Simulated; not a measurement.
# Where Ba sits on Cu(111)

Ba atoms on one face of a Cu(111) slab of four planes, one for every four atoms of the outermost plane. The atoms were relaxed with PBE. Deeper planes are drawn paler.

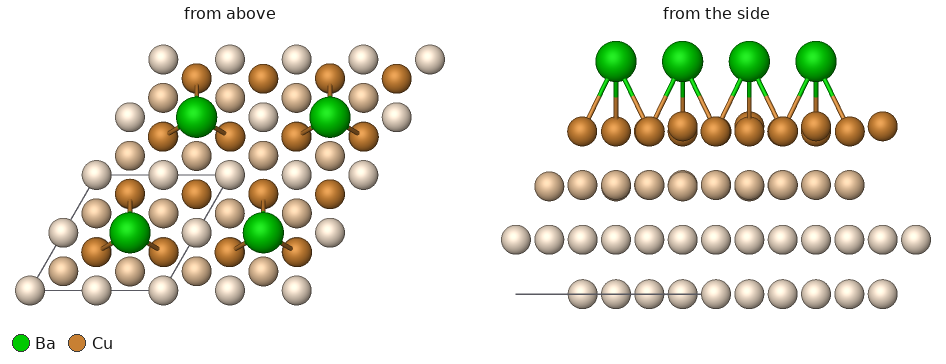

Each Ba sits in a hollow between three atoms, 2.63 Å above the outermost plane of Cu, with Ba–Cu distances of 3.07 Å. No atom of the second plane lies below it, which makes it the fcc hollow. Whether another site would be lower in energy isn't told by this run.

Measured cost: 3.7 min on 4 threads of Arm Neoverse V1, shared host (relaxation of atoms and DOS, PBE, BaCu16, 17 atoms, k-mesh 6×6×1, cutoff 420 eV).
